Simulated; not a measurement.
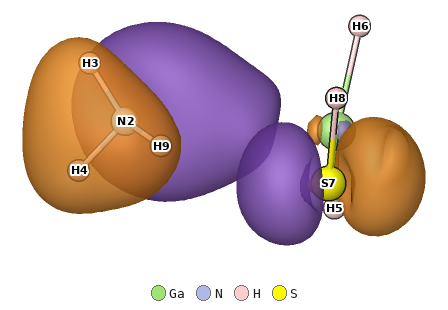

*GaH₃S···NH₃. The HOMO−1 at ±0.08 Å⁻³ᐟ² (orange and purple are the two phases), seen from one side.*

Not at a stationary point (largest force 0.9 eV/Å).

Computed with RKS PBE/def2-SVP.

```csv
atom,x (Å),y (Å),z (Å)
Ga,-0.0878,0.5501,-0.4985
N,-0.0119,0.0378,2.5688
H,-0.8123,-0.2456,3.1477
H,0.8450,-0.0967,3.1188
H,1.3734,0.0770,-0.8305
H,-1.4524,-0.1325,-0.8688
S,-0.2558,2.6614,0.3093
H,-1.6121,2.6316,0.3773
H,-0.1004,1.0570,2.3561
```

### Describe this orbital and give its energy.

It lies mainly on N2 (about 65 %) and S7 (about 10 %); largely a lone pair of N2. Its energy is −6.42 eV.

Run time: the PBE/def2-SVP relaxation behind this (9 atoms in its input) took 12 s (wall time) on 2 threads of Arm Neoverse V2, with a peak memory of 0.13 GiB. The host was shared, and the program was a development build.
